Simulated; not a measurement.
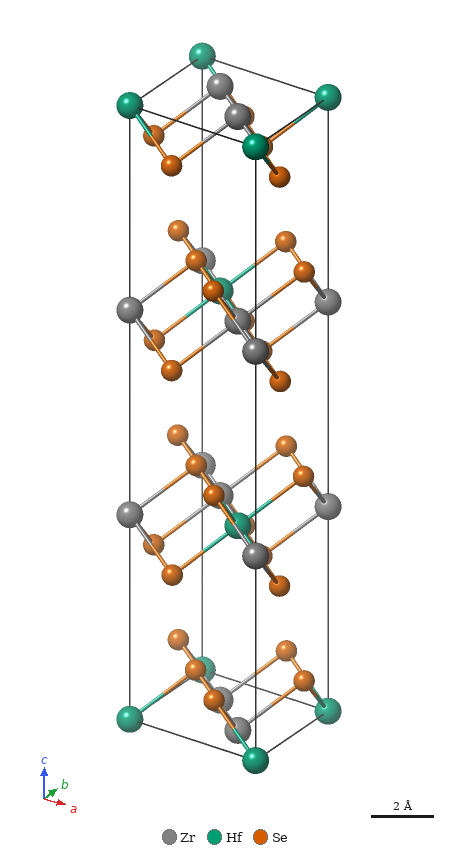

Drawn in the ball-and-stick manner and seen slightly off an axis. The parallelepiped is the conventional unit cell. Cell: a = 6.56 Å, b = 6.56 Å, c = 20.82 Å, α = 90.00°, β = 90.00°, γ = 120.00°.

The structure comes from a structure type filled with these elements by a generator (whether the compound takes this form wasn't checked). Earlier steps of the study may have refined or changed the cell and positions. It was run through an electronic-structure code as a DFT input.

**Give a description of the structure.**

Formula: HfZr2Se6. Space group: R-3 (No. 148). Lattice: rhombohedral (trigonal R). In the cell are 3 Hf, 6 Zr, 18 Se, which makes 3 formula units. The neighbours of Zr are six Se in an octahedral arrangement at about 2.7 Å. The neighbours of Hf are six Se in an octahedral arrangement at about 2.7 Å. Each Se has two Zr and one Hf in a trigonal pyramidal arrangement (about 2.7 Å to Zr, 2.7 Å to Hf). Not all metal-metal contacts are counted. The bonds build HfZr2Se6 layers parallel to (001).

Computational set-up: unnamed code, DFT PBE, scalar-relativistic, plane waves, PAW, 420 eV cutoff, k-points about 0.19 Å⁻¹ apart, Gaussian smearing of 0.02 eV, no spin polarisation.

**What does the calculation say: metal or gapped?**

A semiconductor at this level, with a gap of 0.45 eV, indirect.

**What does a Bader analysis give?**

Hf +1.97 e; Zr +1.92 e; Se -0.97 e.

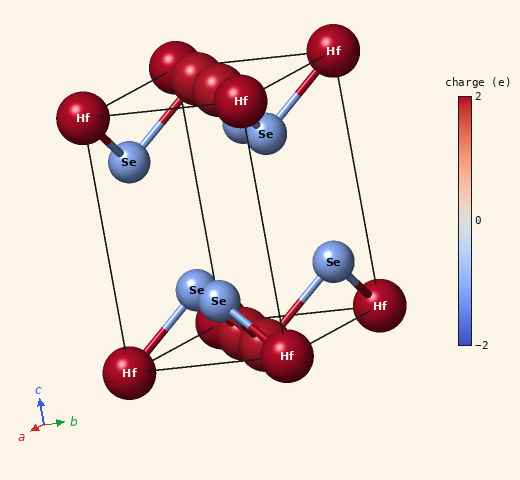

The atoms coloured by those charges. The run's cell of 9 atoms is drawn in a reduced setting, so axes and origin can differ from the first picture.

**Is this the optimised geometry for these settings?**

Yes. All forces vanish to within 0.01 eV/Å. The pressure is 0.0 GPa, close to zero.

Cost: the PBE single point behind this (9 atoms in its input) took 6.3 min (wall time) on one thread of Intel Xeon at 2.7 GHz, with a peak memory of 1.8 GiB. Command: `dft run input.yaml --threads 1 --pin off --max-ram 2560MiB --backend cpu --events-out ev --progress --plain --runs-dir out`. The host was shared with other jobs. The program was a development build.
